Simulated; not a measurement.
# SnH5CN2Cl3 (CH(NH2)2SnCl3): the gap up the ladder of methods

What gap does each level of theory give for SnH5CN2Cl3 (CH(NH2)2SnCl3), and in what time?

Program: an electronic-structure code. Level of theory: density functionals, hybrids and G0W0, plane waves, PAW. Results are calculated unless marked as measured.

The structure was built from a prototype and need not be the compound's stable phase.

## 1. Set-up

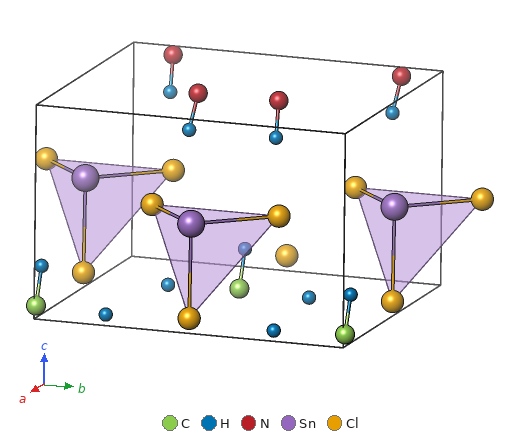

Start, viewed slightly off an axis; carbon green, hydrogen blue, nitrogen red, tin purple, chlorine orange. This picture shows the conventional cell, with its axes. Bonds to atoms that aren't drawn are left out. Some periodic images of atoms are drawn too.

The structure was relaxed with PBE-D3(BJ). The runs that relaxed it are not among those shown. The default PAW set here is soft_2. Its files were made with PBE.

## 2. PBE on the 4×4×4 mesh

Levels along a band path and on the mesh show where this functional puts the band edges.

This step: DFT, PBE, plane waves, PAW.

input.yaml

```yaml
crystal:
  lattice:
    - [5.7534106094, 0.0565224382, 0.5406424778]
    - [0.0565224382, 5.90242698, -0.0568665485]
    - [0.5406424778, -0.0568665485, 5.7531585966]
  atoms:
    - { symbol: C, position: [-0.0191334501, 0.9431655685, 0.0184933553] }
    - { symbol: H, position: [-0.0739214706, 0.7735878585, 0.0726635793] }
    - { symbol: "N", position: [0.8811961059, 0.0386980002, 0.8576262367] }
    - { symbol: "N", position: [0.1416099037, 0.0379622342, 0.1189826655] }
    - { symbol: H, position: [0.7609904345, 0.9535642949, -0.2176228289] }
    - { symbol: H, position: [0.2163219181, 0.9521680437, 0.2390893465] }
    - { symbol: H, position: [0.9293553354, 0.1943144251, 0.7901437977] }
    - { symbol: H, position: [0.2096843313, 0.1934640174, 1.071221361] }
    - { symbol: Sn, position: [0.4858416495, 0.492158811, 0.5139655596] }
    - { symbol: Cl, position: [0.4401893673, 0.5023865847, -0.0302046197] }
    - { symbol: Cl, position: [0.4967408958, -0.068976636, 0.5034459874] }
    - { symbol: Cl, position: [0.0299730751, 0.5030263699, 0.5592068357] }
kpoints:
  mp_grid: { grid: [4, 4, 4] }
  band_path:
    path:
      - [[0.0, 0.0, 0.0], [0.5, 0.0, 0.0], [0.5, 0.5, 0.0], [0.0, 0.0, 0.0], [0.5, 0.5, 0.5], [0.5, 0.0, 0.0]]
      - [[0.5, 0.5, 0.0], [0.5, 0.5, 0.5]]
    npoints: 10
hamiltonian:
  xc: pbe
scf:
  occupations: { method: fermi_dirac, width: 0.02 }
  n_extra_bands: 8
output:
  eigenvalues: true
  write_density: true
  write_potential: true
  elf: true
  volumetric_format: npy
```

The run is started by

```
$ dft run input.yaml --threads 3 --pin off --max-ram 92160MiB --backend cuda --events-out ev --progress --plain --runs-dir out --devices 1 --max-vram 13GiB  # rebuilt from the run's record
```

Numbers of over 12 decimals in the logs are rounded to 6 here.

The program printed:

```text
scf.n_extra_bands = 8 over 27 filled bands (N_el = 54.0): the run solves 35 bands
GPUs: using 1 of 1 available (devices: 1).
Engine: dft, x86_64-unknown-linux-gnu
Pseudopotentials: kind: paw
Pseudopotential: C, paw, valence charge 4, recommended cutoff 420 eV (normal), C.paw
Pseudopotential: H, paw, valence charge 1, recommended cutoff 420 eV (normal), H.paw
Pseudopotential: N, paw, valence charge 5, recommended cutoff 420 eV (normal), N.paw
Pseudopotential: Sn, paw, valence charge 14, recommended cutoff 420 eV (normal), Sn.paw
Pseudopotential: Cl, paw, valence charge 7, recommended cutoff 420 eV (normal), Cl.paw
Functional definition: PBE
  parameter kappa = 0.804
  parameter beta = 0.066725
  exchange = pbe_x(kappa = kappa, mu = beta*pi^2/3)
  correlation = pbe_c(beta = beta)
device memory: the entry about to start is reckoned to put 3.4 GiB on a device that reports 59.5 GiB free (of which the cap on the GPU budget leaves the run 13.0 GiB)
GPU FFT provider: cuFFT
GPU libraries: cuBLAS 13.8.2, cuFFT 12.4.0, cuSOLVER 12.3.4
Crystal: 12 atoms, lattice volume = 193.606 Å³
Basis set: ecut = 420 eV, 3787 PW (Γ)
Bands: 35, of which v1, the nominal top of the filled ones, is band 27 counted from 1 (26 counted from 0)
Symmetry: 1 space group operations
Space group: P1 (ITA 1), of the structure as read, at distance tolerance 5.8e-5 Å
k-points: 36 of 64 (time reversal used)
Non-local potential: C, projectors of the file, l = 0: 2, l = 1: 2, l = 2: 1
Non-local potential: H, projectors of the file, l = 0: 2, l = 1: 1
Non-local potential: N, projectors of the file, l = 0: 2, l = 1: 2, l = 2: 1
Non-local potential: Sn, projectors of the file, l = 0: 2, l = 1: 2, l = 2: 2, l = 3: 2
Non-local potential: Cl, projectors of the file, l = 0: 2, l = 1: 2, l = 2: 2
PAW form: soft (Blöchl's): semilocal exchange-correlation on the pseudo side does not see the compensation charge
PAW one-centre angular grid: C, 110 points (default); XC on 64 Gauss nodes
PAW one-centre angular grid: H, 110 points (default); XC on 64 Gauss nodes
PAW one-centre angular grid: N, 110 points (default); XC on 64 Gauss nodes
PAW one-centre angular grid: Sn, 590 points (default); XC on 64 Gauss nodes
PAW one-centre angular grid: Cl, 110 points (default); XC on 64 Gauss nodes
Initial density: superposition of atomic densities (neutral atoms: chi_scale 0, normalization atom), corrected by the library's trained network
Initial wavefunctions: pseudopotential atomic-orbital guess
GPU buffer pool allocated for 64000 grid points (all kernels)
GPU transforms: local potential and band sums: pruned to the plane-wave sphere, on 40×40×40
Functional: x = pbe(κ = 0.804, μ = 0.219515), c = pbe(β = 0.066725)
SCF iter   1: F=—  HF=-10367.778388 eV  |F-HF|=—  |Δ(HF+E_count)|=         —  Δρ=3.29e-3  dr2=3.51e-2  ethr=1.77e-3  ⟨swp⟩=8.3  Hψ=6546  notcnv=0  defer=2
preconditioner: auto → Resta (q_TF=auto, 2.205 Å⁻¹)  ε∞=3.1  [insulator: Δε(μ)=2.381 eV  Ē_g=11.868 eV  σ=0.020 eV  W_gap=1.00  n_scr=28 (ndim 8)  ℏωp=17.3 eV  f_vac=0.098  D(μ)=0.00/eV (n_scr^D=0)  ε∞_Penn≈3.1]
SCF iter   2: F=—  HF=-10367.768584 eV  |F-HF|=—  |Δ(HF+E_count)|=   9.80e-3  Δρ=1.52e-3  dr2=8.98e-3  ethr=6.49e-5  ⟨swp⟩=2.5  Hψ=2246  notcnv=0  defer=120
SCF iter   3: F=—  HF=-10367.765638 eV  |F-HF|=—  |Δ(HF+E_count)|=   2.95e-3  Δρ=6.12e-4  dr2=1.36e-3  ethr=1.66e-5  ⟨swp⟩=2.1  Hψ=1926  notcnv=0  defer=120
SCF iter   4: F=—  HF=-10367.765361 eV  |F-HF|=—  |Δ(HF+E_count)|=   2.78e-4  Δρ=3.18e-4  dr2=2.13e-4  ethr=2.51e-6  ⟨swp⟩=2.0  Hψ=2046  notcnv=0  defer=120
SCF iter   5: F=—  HF=-10367.765356 eV  |F-HF|=—  |Δ(HF+E_count)|=   4.97e-6  Δρ=9.11e-5  dr2=1.65e-5  ethr=3.95e-7  ⟨swp⟩=2.1  Hψ=1833  notcnv=0  defer=120
SCF iter   6: F=—  HF=-10367.765363 eV  |F-HF|=—  |Δ(HF+E_count)|=   7.56e-6  Δρ=1.88e-5  dr2=8.13e-7  ethr=3.06e-8  ⟨swp⟩=2.0  Hψ=1722  notcnv=0  defer=120
SCF iter   7: F=—  HF=-10367.765364 eV  |F-HF|=—  |Δ(HF+E_count)|=   1.08e-6  Δρ=9.05e-6  dr2=1.70e-7  ethr=1.85e-10  ⟨swp⟩=10.6  Hψ=5267  notcnv=0
SCF iter   8: F=-10367.765364 eV  HF=-10367.765364 eV  |F-HF|=3.00e-8  |Δ(HF+E_count)|=   5.18e-8  Δρ=5.22e-6  dr2=5.28e-8  ethr=1.85e-10  ⟨swp⟩=4.0  Hψ=3230  notcnv=0
SCF 1 converged in 8 iterations: F = -10367.765364 eV  dr2 = 5.28e-8
[...]
device memory: the entry about to start is reckoned to put 2.3 GiB on a device that reports 62.4 GiB free (of which the cap on the GPU budget leaves the run 13.0 GiB)
NSCF: frozen V_eff on 62 k-points
SCF converged after 8 iterations
Free energy (F): -10367.765364 eV
Harris-Foulkes:  -10367.765364 eV  (|F-HF|=3.00e-8)
Internal energy: -10367.765364 eV  (E = F + TS)
E sigma→0 (E₀):  -10367.765364 eV
Fermi energy:    3.415329 eV
--- Per-component energies (eV) ---
  E_band       = -410.342358
  E_kinetic    = 1090.006042
  E_local      = -3277.515486  (includes V_loc(G=0)·N_el)
  E_nonlocal   = 180.481506
  E_hartree    = 1357.061073
  E_xc         = -914.340340
  E_vxc        = -727.795433  (∫ρ·V_xc dr)
  E_paw        = -6468.562501  (= ΣΔE_a)
  E_vpaw       = -389.635543  (= ΣTr[D̂ρ^β])
  E_aug_tail   = -0.005901  (compensation charges beyond the density's cutoff)
  E_ewald      = -2334.889756
  E_smearing   = -0.000000  (= −TS)
  E_closure    = -0.000000  (closes the sum)
  Σ components = -10367.765364   (vs F -10367.765364, Δ=0.00e0)
--- Band table (eV; the first three rows and the last of 36) ---
  k-point 0: bands = [... 23 lower, 0.0886, 0.1676, 0.2011, 0.6091, 5.6107, 6.7033, 7.3982, 7.7759, ... 4 higher]
  k-point 1: bands = [... 23 lower, 0.0609, 0.1774, 0.2858, 0.7394, 5.6037, 6.3228, 7.1573, 7.4650, ... 4 higher]
  k-point 2: bands = [... 23 lower, 0.0861, 0.2000, 0.3697, 1.0746, 5.3397, 5.5913, 7.1360, 7.5074, ... 4 higher]
  k-point 35: bands = [... 23 lower, 0.2964, 0.4013, 0.4835, 2.2398, 4.5909, 4.8205, 5.1614, 5.5900, ... 4 higher]
```

The job ended after 9.9 s (1 × NVIDIA H100 80GB HBM3 (shared by 6 runs) with 3 threads of AMD EPYC 7R13 (Zen 3), shared host; peak memory 1 GiB; 9.1 s of CPU time).

Reading the cycles: dr2 is the Hartree energy of the density residual (eV), the measure of convergence; HF is the Harris–Foulkes estimate of the energy, which meets the free energy F at convergence.

This step gave:

```
filled bands         : 27
gap                  : 2.351 eV
valence top at       : R
conduction bottom at : R
least direct gap     : 2.351 eV
```

Over mesh and path the gap is 2.351 eV, direct, at k = (0.500, 0.500, 0.500).

## 3. PBE+SOC on the 4×4×4 mesh

This run has two-component orbitals with spin-orbit coupling.

This step: DFT, PBE with spin-orbit coupling, plane waves, PAW.

Edit input.yaml of step 2 so:

```diff
@@ -21,6 +21,4 @@
   band_path:
-    path:
-      - [[0.0, 0.0, 0.0], [0.5, 0.0, 0.0], [0.5, 0.5, 0.0], [0.0, 0.0, 0.0], [0.5, 0.5, 0.5], [0.5, 0.0, 0.0]]
-      - [[0.5, 0.5, 0.0], [0.5, 0.5, 0.5]]
-    npoints: 10
+    path: [[0.0, 0.0, 0.0], [0.5, 0.0, 0.0], [0.5, 0.5, 0.0], [0.5, 0.5, 0.5]]
+    npoints: 1
 hamiltonian:
@@ -28,9 +26,8 @@
 scf:
-  occupations: { method: fermi_dirac, width: 0.02 }
-  n_extra_bands: 8
+  occupations: { method: fixed }
+  n_extra_bands: 16
+magnetization:
+  noncollinear: true
+  spin_orbit: true
 output:
   eigenvalues: true
-  write_density: true
-  write_potential: true
-  elf: true
-  volumetric_format: npy
```

The program printed:

```text
[...]
GPUs: using 1 of 1 available (devices: 1).
[...]
non-collinear run that drives no moment, with spin-orbit: no starting moment large enough to seed its density (crystal.atoms[].spin), no starting occupations that ask for one, no magnetisation constraint and no magnetic field, so the semilocal B_xc is pinned to zero
[...]
GPU FFT provider: cuFFT
GPU libraries: cuBLAS 13.8.2, cuFFT 12.4.0, cuSOLVER 12.3.4
Crystal: 12 atoms, lattice volume = 193.606 Å³
Basis set: ecut = 420 eV, 3787 PW (Γ)
Bands: 70, of which v1, the nominal top of the filled ones, is band 54 counted from 1 (53 counted from 0)
Symmetry: 1 space group operations + 1 with time reversal
[...]
k-points: 36 of 64 (time reversal used)
Projection manifold: j_resolved (fully-relativistic pseudo-atomic orbitals)
[...]
GPU buffer pool allocated for 64000 grid points (all kernels)
[...]
site 7: m = (+0.0000, +0.0000, +0.0000) μB, |m| = 0.0000 μB  (R = 0.42 Å)
  site 8: m = (+0.0000, +0.0000, +0.0000) μB, |m| = 0.0000 μB  (R = 1.07 Å)
  site 9: m = (+0.0000, +0.0000, +0.0000) μB, |m| = 0.0000 μB  (R = 0.95 Å)
  site 10: m = (+0.0000, +0.0000, +0.0000) μB, |m| = 0.0000 μB  (R = 1.00 Å)
  site 11: m = (+0.0000, +0.0000, +0.0000) μB, |m| = 0.0000 μB  (R = 0.95 Å)
Free energy (F): -10369.921239 eV
[...]
Internal energy: -10369.921239 eV  (E = F + TS)
E sigma→0 (E₀):  -10369.921239 eV
Fermi energy:    2.235389 eV
[...]
--- Band table (eV; the first three rows and the last of 36) ---
  k-point 0: bands = [... 50 lower, 0.2110, 0.2110, 0.6129, 0.6129, 5.6091, 5.6091, 6.6980, 6.6980, ... 12 higher]
  k-point 1: bands = [... 50 lower, 0.2852, 0.2890, 0.7130, 0.7712, 5.6012, 5.6026, 6.2158, 6.3500, ... 12 higher]
  k-point 2: bands = [... 50 lower, 0.3700, 0.3700, 1.0780, 1.0780, 5.3075, 5.3075, 5.5896, 5.5896, ... 12 higher]
  k-point 35: bands = [... 50 lower, 0.4868, 0.4868, 2.2354, 2.2354, 4.4754, 4.4754, 4.8737, 4.8737, ... 12 higher]
[key lines of the parts left out:]
SCF converged after 10 iterations
Magnetization: |M| = 0.0000 μB,  M = (+0.0000, +0.0000, +0.0000) μB
```

Wall time 9.4 s (1 × NVIDIA H100 80GB HBM3 (shared by 6 runs) with 3 threads); peak memory 1 GiB; 14 s of CPU time.

Numbers from this step:

* gap: 2.240 eV
* valence top at: R
* conduction bottom at: R
* least direct gap: 2.240 eV

Over mesh and listed points the gap is 2.240 eV, direct, at k = (0.500, 0.500, 0.500). PBE+SOC against PBE: 2.240 − 2.351 = −0.111 eV, with the same mesh, set of files (read in its fully relativistic form for the spin-orbit run) and cutoff, and both edges at the same k points. The spin-orbit run sees mesh and listed points alone, so its gap is an upper bound: the coupling can move an edge off these points, the more so as this crystal has no centre of inversion, and the change over the zone, its sign included where it is small, is not known.

## 4. HSE06 on the 4×4×4 mesh

HSE06 mixes in a quarter of exact exchange at short range.

This step: DFT, HSE06, plane waves, PAW.

Edit input.yaml of step 3 so:

```diff
@@ -24,9 +24,6 @@
 hamiltonian:
-  xc: pbe
+  xc: hse06
 scf:
   occupations: { method: fixed }
-  n_extra_bands: 16
-magnetization:
-  noncollinear: true
-  spin_orbit: true
+  n_extra_bands: 8
 output:
```

The program printed:

```text
[...]
GPUs: using 1 of 1 available (devices: 1).
[...]
davidson cushion auto → on  (no smearing: the cushion is to keep the highest requested band from converging to the state above it; pin scf.eigensolver.cushion to override)
[...]
GPU FFT provider: cuFFT
GPU libraries: cuBLAS 13.8.2, cuFFT 12.4.0, cuSOLVER 12.3.4
Crystal: 12 atoms, lattice volume = 193.606 Å³
Basis set: ecut = 420 eV, 3787 PW (Γ)
[...]
Fermi energy:    1.799037 eV
[...]
--- Band table (eV; the first three rows and the last of 36) ---
  k-point 0: bands = [... 23 lower, -0.8986, -0.8161, -0.7875, -0.2505, 6.2352, 7.1032, 7.8664, 8.3090, ... 4 higher]
  k-point 1: bands = [... 23 lower, -0.9223, -0.8036, -0.6893, -0.0295, 6.2282, 6.7020, 7.5916, 7.9529, ... 4 higher]
  k-point 2: bands = [... 23 lower, -0.8952, -0.7820, -0.5948, 0.4414, 5.6611, 6.2146, 7.5724, 8.0047, ... 4 higher]
  k-point 35: bands = [... 23 lower, -0.6757, -0.5795, -0.4796, 1.7990, 4.8700, 5.1061, 5.5095, 6.2088, ... 4 higher]
[key lines of the parts left out:]
Free energy (F): -10373.749021 eV
```

Wall time 46 s (1 × NVIDIA H100 80GB HBM3 (shared by 6 runs) with 3 threads); peak memory 1.8 GiB.

This step gave:

```
gap                     : 3.071 eV
valence top at          : R
conduction bottom at    : R
least direct gap        : 3.071 eV
exact-exchange fraction : 0.25
```

Over mesh and listed points the gap is 3.071 eV, direct, at k = (0.500, 0.500, 0.500). HSE06 against PBE: 3.071 − 2.351 = +0.720 eV, with the same mesh, files and cutoff, and both edges at the same k points.

## 5. G0W0@PBE, 4×4×4 mesh, 807 empty bands, screening to 150 eV

G0W0 replaces the xc potential by a self-energy built once from the orbitals of the start. Levels are corrected in the window of bands that the input names, at points of the mesh.

This step: G0W0 on PBE, plane waves, PAW.

Edit input.yaml of step 4 so:

```diff
@@ -20,11 +20,11 @@
   mp_grid: { grid: [4, 4, 4] }
-  band_path:
-    path: [[0.0, 0.0, 0.0], [0.5, 0.0, 0.0], [0.5, 0.5, 0.0], [0.5, 0.5, 0.5]]
-    npoints: 1
 hamiltonian:
-  xc: hse06
+  xc: pbe
 scf:
   occupations: { method: fixed }
-  n_extra_bands: 8
-output:
-  eigenvalues: true
+gw:
+  n_empty_bands: 807
+  ecut_chi: 150.0
+  qp_bands: [v4, c4]
+  qp_kpoints: band_edges
+  screening: { model: contour_deformation }
```

The program printed:

```text
GPUs: using 1 of 1 available (devices: 1).
[...]
GPU FFT provider: cuFFT
GPU libraries: cuBLAS 13.8.2, cuFFT 12.4.0, cuSOLVER 12.3.4
Crystal: 12 atoms, lattice volume = 193.606 Å³
Basis set: ecut = 420 eV, 3787 PW (Γ)
Bands: 39, of which v1, the nominal top of the filled ones, is band 27 counted from 1 (26 counted from 0)
Symmetry: 1 space group operations
[...]
k-points: 36 of 64 (time reversal used)
[...]
0    31      7.7759    -9.1217    -4.4103   -14.2093  0.7440     8.4720     8.4532  root
[...]
35    28      4.5909    -7.3228    -3.3987   -11.2043  0.8009     5.0771     5.0736  root
    35    29      4.8205    -7.9800    -3.4454   -11.9074  0.7977     5.3060     5.3025  root
    35    30      5.1614    -8.6314    -3.5768   -12.7963  0.7981     5.7549     5.7495  root
    35    31      5.5900    -8.9196    -4.0872   -14.4871  0.7860     7.1121     7.0702  root
[key lines of the parts left out:]
SCF converged after 8 iterations
Free energy (F): -10367.765364 eV
Fermi energy:    2.239796 eV
```

It took 5.7 min on 1 × NVIDIA H100 80GB HBM3 (shared by 6 runs) with 3 threads; peak memory 6.8 GiB.

Numbers from this step:

| Item | Value |
| --- | --- |
| bands summed | 834 |
| RPA ε∞ on this mesh (eigenvalues) | 3.062, 3.550, 3.820 |
| plane waves in the screening matrix | 803 |
| G0W0 gap over the corrected points | 3.861 eV |
| k of the valence top | -0.5, -0.5, -0.5 |
| k of the conduction bottom | -0.5, -0.5, -0.5 |
| starting gap on the mesh | 2.351 eV |
| Z at the valence top | 0.7777 |
| Z at the conduction bottom | 0.8009 |
| least direct G0W0 gap over the corrected points | 3.861 eV |

Over 33 of 36 irreducible mesh points the G0W0 gap is 3.861 eV, direct, at k = (-0.500, -0.500, -0.500). The PBE gap of this run on the mesh is 2.351 eV. The two states that bound the G0W0 gap lie that far apart at the start, so the correction of the gap is 3.861 − 2.351 = +1.510 eV.

(Continued in part 2 of 2.)

[Paths, hosts, dates, memory and timing lines, banners, echoed tables and standing remarks are left out of the program output.]

[Logs are printed without paths, hosts, clocks, repeated set-up lines and the standing remarks that a program may print on its own settings, such as how far it seeks lower states.]

[Runs of the session that timed out or met a known fault of the program may be left out.]

[Cells called generated may have been cut or substituted from an entry of the Crystallography Open Database or the Materials Project.]

[Hosts, paths, dates, database ids (printed as entryN), source tags and the programs' standing remarks are cut or masked in the printed files.]

[Where an RPA ε∞ is given, it is that of the G0W0 mesh and is not shown converged in it. Names of k-points follow the symmetry that the program found, which can be lower than the space group named. Band edges on a path are those of the sampled points; other points can move an edge, and change direct to indirect where valleys lie close.]

[Hybrid gaps are those of their k-mesh and are not shown converged in it.]
